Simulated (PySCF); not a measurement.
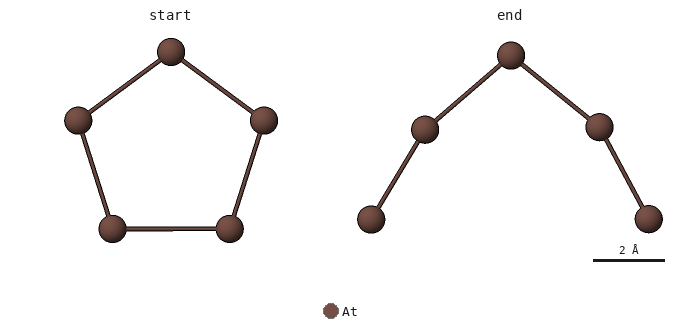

The structure of At$_{5}$ (charge +1, multiplicity 3) before (left) and after (right) a relaxation, at one scale.

Style: ball-and-stick. Shown face on.

Level of theory: UKS B3LYP, At def2-SVP with ECP60; non-relativistic Hamiltonian with scalar-relativistic core potentials; density fitting in PySCF 2.14.0. 

### Describe what moved and what it gained.

The largest move after the best rigid fit is that of an At atom, 2.33 Å. Near-neighbour distances that change, for instance: At–At 3.326 → 7.880 Å, At–At 3.227 → 2.964 Å, At–At 3.279 → 3.223 Å. Bonds break: At–At (3.33 → 7.88 Å). Bond angles that change, for instance: At–At–At 108.9° → 161.7°, At–At–At 108.9° → 157.1°, At–At–At 107.1° → 100.3°. Over 27 geometry steps the energy falls by 1.038 eV. The largest force component goes from 0.25 to 0.017 eV/Å. The run took 5.4 min on 4 threads of Intel(R) Xeon(R) Platinum 8375C CPU @ 2.90GHz (Ice Lake), on a shared host, peak memory 1.2 GiB.
